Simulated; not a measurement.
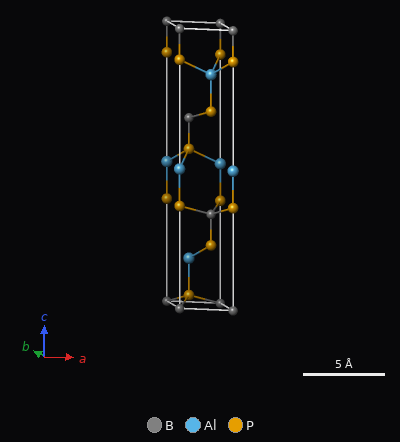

Fig. 1: The structure as given in the input (ball-and-stick view of the cell 3 times as large as that of the calculation, set on its symmetry axes, seen slightly off an axis).

**AlBP₂: single-point calculation**

The run: single-point calculation of AlBP₂ (R3m, 4 atoms in the cell). Method and program: DFT, PBE, plane waves, PAW, no spin polarisation.

The structure was built on a prototype by a generator; it need not be a known phase. The geometry comes from this level: r2SCAN (a point of a series of strains). It belongs to a series of runs on one base structure; here: hydrostatic strain -2.2%. Figures and captions count atoms from 1; the log counts them from 0 in places.

Input
```yaml
crystal:
  lattice:
    - [1.7255073564, 0.9962221367, 5.8183107129]
    - [-1.7255073564, 0.9962221367, 5.8183107129]
    - [0.0, -1.9924442734, 5.8183107129]
  atoms:
    - { symbol: B, position: [0.9987915341, -0.0012084659, -0.0012084659] }
    - { symbol: Al, position: [0.4978028362, 0.4978028362, 0.4978028362] }
    - { symbol: P, position: [0.3656115491, 0.3656115491, 0.3656115491] }
    - { symbol: P, position: [0.8877940804, 0.8877940804, 0.8877940804] }
kpoints:
  mp_grid: { grid: [8, 8, 8] }
  band_path:
    path:
      - [0.0, 0.0, 0.0]
      - [-0.5, -0.5, -0.5]
      - [-0.5, -0.1862112896, -0.8137887104]
      - [-0.1862112896, 0.1862112896, -0.5]
      - [0.0, 0.0, -0.5]
      - [0.0, 0.3431056448, -0.3431056448]
      - [-0.3431056448, 0.0, -0.6568943552]
      - [-0.5, 0.0, -0.5]
      - [-0.432292, -0.432292, 0.148438]
    npoints: 1
hamiltonian:
  xc: pbe
scf:
  occupations: { method: fermi_dirac, width: 0.02 }
  n_extra_bands: 5
output:
  forces: true
  stress: true
  eigenvalues: true
  write_density: true
  write_potential: true
  elf: true
  volumetric_format: npy
```

Run on 4 threads of Arm Neoverse V1, 24 GiB of memory available, shared host.

Command:
```bash
dft run input.yaml --threads 4 --pin off --max-ram 3686MiB --backend cpu --events-out ev --progress --plain --runs-dir out
```

What the program printed
```
basis.fft_grid_basis auto: the FFT boxes are laid along the combinations [[1, -1, 0], [0, 1, 0], [0, -1, 1]] of the cell's own vectors, 3.451, 6.150 and 3.451 Å long. The dense box has 24×45×24 points. Along the cell's own vectors, as sized, it would have 45×45×45, 3.52 times as many. Of the 6 symmetry operations that the crystal satisfies within crystal.symmetry.tolerance (time reversal apart; of a slab, those that keep its plane) the dense box along the cell's own vectors carries 6, and the one as laid loses 4 of those. basis.fft_grid_basis: typed keeps the cell's own vectors: state it where this run's energies or levels are differenced outside the engine with another run's, or held beside a run that keeps those vectors. Those combinations have planes normal to reciprocal vector 3, as the cell's own vectors have. Each planar average written beside output.write_density, output.write_potential has a row for each plane of the box: 24. The volumetric files lie along those combinations, not along the cell's own vectors: a cube or XSF file states them, and fields.json those of NumPy files.
scf.n_extra_bands = 5 over 8 filled bands (N_el = 16.0): the run solves 13 bands
Engine: dft, aarch64-unknown-linux-gnu
Pseudopotentials: kind: paw
Pseudopotential: B, paw, valence charge 3, recommended cutoff 420 eV (normal), B.paw
Pseudopotential: Al, paw, valence charge 3, recommended cutoff 420 eV (normal), Al.paw
Pseudopotential: P, paw, valence charge 5, recommended cutoff 420 eV (normal), P.paw
Functional definition: PBE
  parameter kappa = 0.804
  parameter beta = 0.06672455060314922
  exchange = pbe_x(kappa = kappa, mu = beta*pi^2/3)
  correlation = pbe_c(beta = beta)
Crystal: 4 atoms, lattice volume = 60.010 Å³
Basis set: ecut = 420 eV, 1171 PW (Γ), FFT grids on a1−a2, a2, −a2+a3, exchange–correlation on 48×90×48 points (8 copies of the dense FFT grid, shifted against one another)
Bands: 13, of which v1, the nominal top of the filled ones, is band 8 counted from 1 (7 counted from 0)
Symmetry: 6 space group operations
Space group: R3m (ITA 160), of the structure as read, at distance tolerance 3.9e-5 Å
k-points: 65 of 512 (time reversal used)
Non-local potential: B, projectors of the file, l = 0: 2, l = 1: 2, l = 2: 1
Non-local potential: Al, projectors of the file, l = 0: 2, l = 1: 2, l = 2: 1
Non-local potential: P, projectors of the file, l = 0: 2, l = 1: 2, l = 2: 2
PAW form: soft (Blöchl's): semilocal exchange-correlation on the pseudo side does not see the compensation charge
PAW one-centre angular grid: B, 110 points (default); XC on 64 Gauss nodes
PAW one-centre angular grid: Al, 110 points (default); XC on 64 Gauss nodes
PAW one-centre angular grid: P, 110 points (default); XC on 64 Gauss nodes
Initial density: superposition of atomic densities (neutral atoms: chi_scale 0, normalization atom), corrected by the library's trained network
Initial wavefunctions: pseudopotential atomic-orbital guess
Functional: x = pbe(κ = 0.804, μ = 0.2195149727645171), c = pbe(β = 0.06672455060314922)
SCF iter   1: F=—  HF=-2205.551820 eV  |F-HF|=—  |Δ(HF+E_count)|=         —  Δρ=2.67e-3  dr2=1.01e-2  ethr=1.77e-3  ⟨swp⟩=7.9  Hψ=6809  notcnv=0
preconditioner: auto → none  [insulator: Δε(μ)=0.453 eV  Ē_g=9.805 eV  σ=0.020 eV  W_gap=1.00  n_scr=10 (ndim 8)  ℏωp=19.2 eV  f_vac=0.000  D(μ)=0.00/eV (n_scr^D=0)  ε∞_Penn≈4.8]
SCF iter   2: F=—  HF=-2205.551249 eV  |F-HF|=—  |Δ(HF+E_count)|=   5.72e-4  Δρ=1.59e-3  dr2=6.42e-3  ethr=6.31e-5  ⟨swp⟩=3.8  Hψ=2314  notcnv=0  defer=60
SCF iter   3: F=—  HF=-2205.549902 eV  |F-HF|=—  |Δ(HF+E_count)|=   1.35e-3  Δρ=7.48e-4  dr2=3.29e-4  ethr=4.01e-5  ⟨swp⟩=2.3  Hψ=1356  notcnv=0  defer=60
SCF iter   4: F=—  HF=-2205.550016 eV  |F-HF|=—  |Δ(HF+E_count)|=   1.14e-4  Δρ=2.01e-4  dr2=2.15e-5  ethr=2.06e-6  ⟨swp⟩=2.6  Hψ=1259  notcnv=0  defer=60
SCF iter   5: F=—  HF=-2205.550035 eV  |F-HF|=—  |Δ(HF+E_count)|=   1.94e-5  Δρ=6.33e-5  dr2=2.62e-6  ethr=1.34e-7  ⟨swp⟩=2.6  Hψ=1372  notcnv=0  defer=60
SCF iter   6: F=—  HF=-2205.550037 eV  |F-HF|=—  |Δ(HF+E_count)|=   1.33e-6  Δρ=1.83e-5  dr2=1.32e-7  ethr=1.64e-8  ⟨swp⟩=2.4  Hψ=1264  notcnv=0  defer=60
SCF iter   7: F=-2205.550037 eV  HF=-2205.550037 eV  |F-HF|=9.18e-9  |Δ(HF+E_count)|=   1.64e-7  Δρ=5.64e-6  dr2=2.52e-8  ethr=6.25e-10  ⟨swp⟩=14.7  Hψ=6747  notcnv=0
SCF 1 converged in 7 iterations: F = -2205.550037 eV  dr2 = 2.52e-8
  greatest PAW one-centre occupation: 0.784 electrons in one spin orbital (limit 2), on the P atom at site 3 (counted from 0), in its partial waves of l = 0
NSCF: frozen V_eff on 9 k-points
SCF converged after 7 iterations
Free energy (F): -2205.550037 eV
Harris-Foulkes:  -2205.550037 eV  (|F-HF|=9.18e-9)
Internal energy: -2205.550037 eV  (E = F + TS)
E sigma→0 (E₀):  -2205.550037 eV
Entropy (-TS):   -0.000000 eV (-0.000 meV/atom)
Fermi energy:    8.393022 eV
--- Per-component energies (eV) ---
  E_band       = 30.837915
  E_kinetic    = 216.702581
  E_local      = -159.907383  (includes V_loc(G=0)·N_el)
  E_nonlocal   = 91.292748
  E_hartree    = 48.069198
  E_xc         = -197.019164
  E_vxc        = -191.363922  (∫ρ·V_xc dr)
  E_paw        = -1685.426522  (= ΣΔE_a)
  E_vpaw       = -22.024284  (= ΣTr[D̂ρ^β])
  E_aug_tail   = 0.000001  (compensation charges beyond the density's cutoff)
  E_ewald      = -519.261494
  E_smearing   = -0.000000  (= −TS)
  E_closure    = -0.000000  (closes the sum)
  Σ components = -2205.550037   (vs F -2205.550037, Δ=0.00e0)
--- Forces (eV/Å), atoms counted from 1 ---
  atom   1  B      0.00000000    -0.00000000     0.06658262
  atom   2  Al     0.00000000    -0.00000000    -0.10538848
  atom   3  P     -0.00000000    -0.00000000    -0.13964277
  atom   4  P      0.00000000    -0.00000000     0.17847452
  max |Σ_I F_I| component: 2.59e-5 eV/Å
--- Stress (GPa, compression-positive) ---
        8.586604       0.000000      -0.000000
        0.000000       8.586604      -0.000000
        0.000000      -0.000000      11.298845
  P = ⅓ Tr σ = 9.4907 GPa (94.907 kbar)
--- Band table (eV; the first three rows and the last of 65) ---
  k-point 0: bands = ["-6.3240", "-3.5521", "-0.1494", "5.7939", "5.7939", "7.2283", "8.1714", "8.1714", "9.8573", "10.5890", "10.8925", "10.8925", "13.1053"]
  k-point 1: bands = ["-6.1106", "-3.3958", "0.0593", "4.5705", "5.4539", "6.7728", "7.1464", "7.7557", "10.2664", "10.7132", "11.5022", "11.5682", "12.6802"]
  k-point 2: bands = ["-5.4862", "-2.9862", "0.5744", "2.7031", "4.7786", "4.8216", "6.2263", "7.0399", "9.9006", "10.8182", "12.3892", "12.9001", "13.0340"]
  k-point 64: bands = ["-5.9212", "-4.6383", "2.3935", "3.8416", "5.8364", "5.8364", "7.8974", "7.8974", "9.9476", "11.3820", "11.3820", "11.3883", "13.7083"]
```

File rho_z.tsv
```
# z_ang	rho[e/angstrom^3]
# format = dft-planar-average/11
# lattice	1.725507356	0.996222137	5.818310713
# lattice	-1.725507356	0.996222137	5.818310713
# lattice	0.000000000	-1.992444273	5.818310713
# sites	4
# site	5	1.725507356	0.996222137	5.797217023
# site	13	0.000000000	-0.000000000	8.689114724
# site	15	0.000000000	-0.000000000	6.381724779
# site	15	0.000000000	-0.000000000	15.496385427
0.000000	2.904104e-1
0.256250	3.015643e-1
0.512500	3.099749e-1
0.768751	3.120230e-1
1.025001	3.063902e-1
1.281251	2.938330e-1
1.537501	2.765165e-1
1.793752	2.575882e-1
2.050002	2.404511e-1
2.306252	2.279525e-1
2.562502	2.218809e-1
2.818753	2.224611e-1
3.075003	2.280525e-1
3.331253	2.360518e-1
3.587503	2.446948e-1
3.843754	2.535738e-1
4.100004	2.621759e-1
4.356254	2.688724e-1
4.612504	2.721842e-1
4.868755	2.725484e-1
5.125005	2.719653e-1
5.381255	2.722821e-1
5.637505	2.747884e-1
5.893756	2.807344e-1
```

File v_z.tsv
```
# z_ang	v_es[eV]	v_tot[eV]
# format = dft-planar-average/11
# xc	pbe
# density_cutoff_ev	1680
# datasets	B=:simpson_from_first_knot:soft	Al=:simpson_from_first_knot:soft	P=:simpson_from_first_knot:soft
# lattice	1.725507356	0.996222137	5.818310713
# lattice	-1.725507356	0.996222137	5.818310713
# lattice	0.000000000	-1.992444273	5.818310713
# sites	4
# site	5	1.725507356	0.996222137	5.797217023
# site	13	0.000000000	-0.000000000	8.689114724
# site	15	0.000000000	-0.000000000	6.381724779
# site	15	0.000000000	-0.000000000	15.496385427
0.000000	7.740222e-1	-9.536514e0
0.256250	1.604186e0	-8.730239e0
0.512500	2.588734e0	-7.758813e0
0.768751	3.344482e0	-6.987740e0
1.025001	3.551698e0	-6.739830e0
1.281251	3.130385e0	-7.100866e0
1.537501	2.306641e0	-7.848688e0
1.793752	1.458832e0	-8.656417e0
2.050002	8.947103e-1	-9.249548e0
2.306252	7.213418e-1	-9.468251e0
2.562502	9.221859e-1	-9.274519e0
2.818753	1.454086e0	-8.711291e0
3.075003	2.236364e0	-7.887244e0
3.331253	3.124694e0	-6.967673e0
3.587503	3.896654e0	-6.158034e0
3.843754	4.292197e0	-5.688273e0
4.100004	4.191694e0	-5.686512e0
4.356254	3.747662e0	-6.062049e0
4.612504	3.162371e0	-6.673479e0
4.868755	2.461277e0	-7.472929e0
5.125005	1.655546e0	-8.382923e0
5.381255	8.939302e-1	-9.236073e0
5.637505	4.024331e-1	-9.810968e0
5.893756	3.472055e-1	-9.928046e0
```

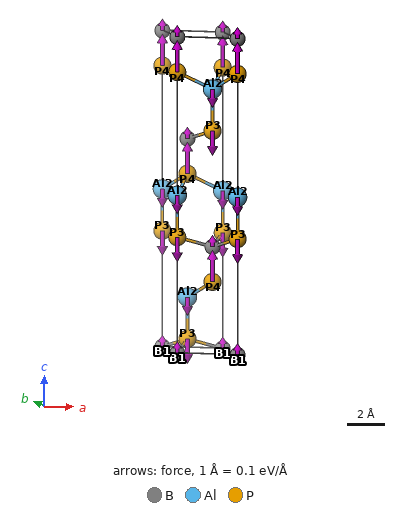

Fig. 2: Forces on the atoms as pink arrows (ball-and-stick view of the cell 3 times as large as that of the calculation, set on its symmetry axes, seen slightly off an axis; atoms are numbered from 1 in the order of the input). The largest act on P4 (0.18 eV/Å); P3 (0.14 eV/Å); Al2 (0.11 eV/Å); B1 (0.07 eV/Å). The geometry is not a stationary point of this energy.

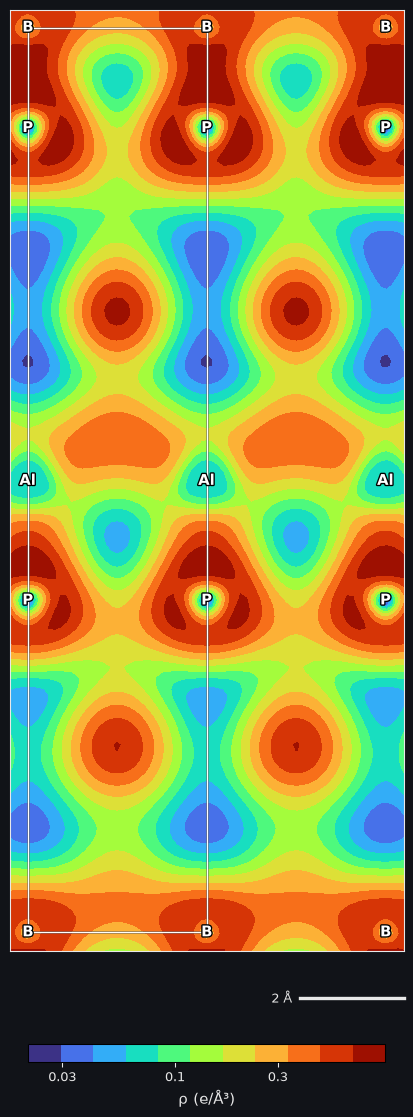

Fig. 3: Valence pseudo-density on the (010) plane of the conventional cell. Atoms in the plane: B, Al and P. B–P (1.94 Å): the density is about 0.89 e/Å³ at the midpoint. Al–P (2.31 Å): ρ is about 0.59 e/Å³ halfway. Away from the nuclei the density in this plane falls to 0.03 e/Å³ at its lowest. The fields are those of the smooth PAW valence density.

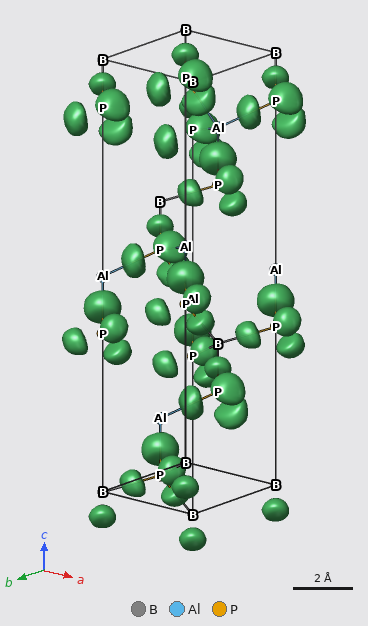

Fig. 4: Isosurface of the ELF at 0.85 (green), seen at an oblique angle. Core shells and regions of very low density are left out. Sticks mark near contacts. The outline is the cell set on symmetry axes. Along the contacts the grid gives the following. B–P (1.94 Å): the ELF peaks at about 0.95 between the atoms, which marks localised, shared-pair bonding.

Summary

| quantity | value |
| --- | --- |
| outcome | converged |
| space group (tolerance 0.01 Å) | R3m (160) |
| electrons treated | 16 |
| free energy | −2205.5500 eV |
| Fermi energy | 8.393 eV |
| band gap | 0.39 eV |
| pressure | 9.49 GPa |
| largest force (length of the vector) | 0.178 eV/Å |
| wall time | 2.5 s (CPU time 9.1 s) |
| peak memory | 0.39 GiB |

Remarks

The cell is under a pressure of 9.5 GPa at this level, so it is not at its equilibrium volume.
